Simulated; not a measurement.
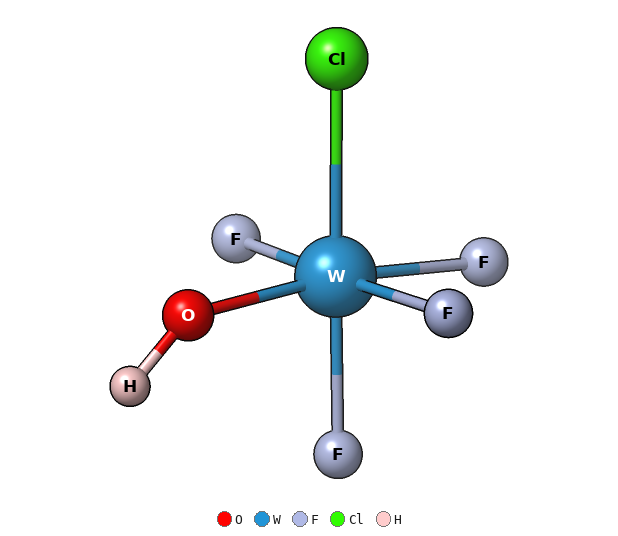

Starting geometry of the run.

Input:

```yaml
crystal:
  periodic: [false, false, false]
  atoms:
    - {symbol: O, position_ang: [-0.398658, -1.432869, 0.401801]}
    - {symbol: W, position_ang: [0.122902, 0.247923, -0.120257]}
    - {symbol: F, position_ang: [1.397573, 0.356102, 1.211373]}
    - {symbol: F, position_ang: [-1.123996, 0.301561, -1.481180]}
    - {symbol: F, position_ang: [0.469497, 2.024336, -0.479977]}
    - {symbol: F, position_ang: [-1.155915, 0.903175, 1.063848]}
    - {symbol: Cl, position_ang: [1.693951, -0.501730, -1.576003]}
    - {symbol: H, position_ang: [-1.005363, -1.898498, 0.980395]}
basis:
  gaussian: {orbitals: def2-SVP}
magnetization: {spin_polarized: true, initial_magnetization: 0}
hamiltonian: {xc: {name: r2SCAN}, dispersion: d4}
md: {timestep: 2 fs, n_steps: 30, ensemble: nve, temperature: 700, initial_velocities: maxwell_boltzmann, seed: 45}
```

It was started with:

```sh
dft run in.yaml --threads 4 --pin off --events-out ev --progress --plain --max-ram 11315MiB
```

What the program printed (its end):

```
mean field -27267.34529242 eV, -1002.0564570260 hartree, gradient 2.1e-5 eV, S^2 0.000000; 1 other end points of the search recorded, 0 dependent functions left out
the calculation of the forces begins
reference -27267.34532919 eV, -1002.0564583771 hartree; 38, 38 occupied and 87, 87 virtual orbitals, 1295 factors
md step    30: t =    60.00 fs  T =   373.6 K  F+E_penalty+E_count = -27267.39783082 eV  E_kin = 0.289759 eV  conserved = -27267.10807216 eV  (38 SCF iters, 21 dispersion substeps)
Total energy: -27267.39786758 eV, -1002.0583891276 hartree
Atom 0 at    -0.293761    -1.504810     0.453271 Å, force    -0.339792     0.275272     0.385275 eV/Å
Atom 1 at     0.086279     0.248997    -0.144117 Å, force     1.286891    -1.501684     2.058187 eV/Å
Atom 2 at     1.507800     0.394885     1.165957 Å, force    -1.438425    -0.242627    -0.850890 eV/Å
Atom 3 at    -1.122545     0.393470    -1.560382 Å, force     0.192388    -0.244801     0.461700 eV/Å
Atom 4 at     0.488610     2.020193    -0.382364 Å, force     0.195702     0.677824    -0.537748 eV/Å
Atom 5 at    -1.098580     0.918188     1.121463 Å, force    -0.448959    -0.146007     0.192096 eV/Å
Atom 6 at     1.719818    -0.541297    -1.495890 Å, force     0.312389    -0.020143    -0.759716 eV/Å
Atom 7 at    -0.446341    -2.229122     1.120778 Å, force     0.239806     1.202166    -0.948903 eV/Å
Dipole moment:    -0.234560    -0.693532     0.144005 e Å
```

The run converged.

Timing: a run of the calculation behind this (8 atoms in its input) took 3.9 min of wall time on 4 threads of Arm Neoverse V1. The host was shared, so the time is rough. The program was a development build.
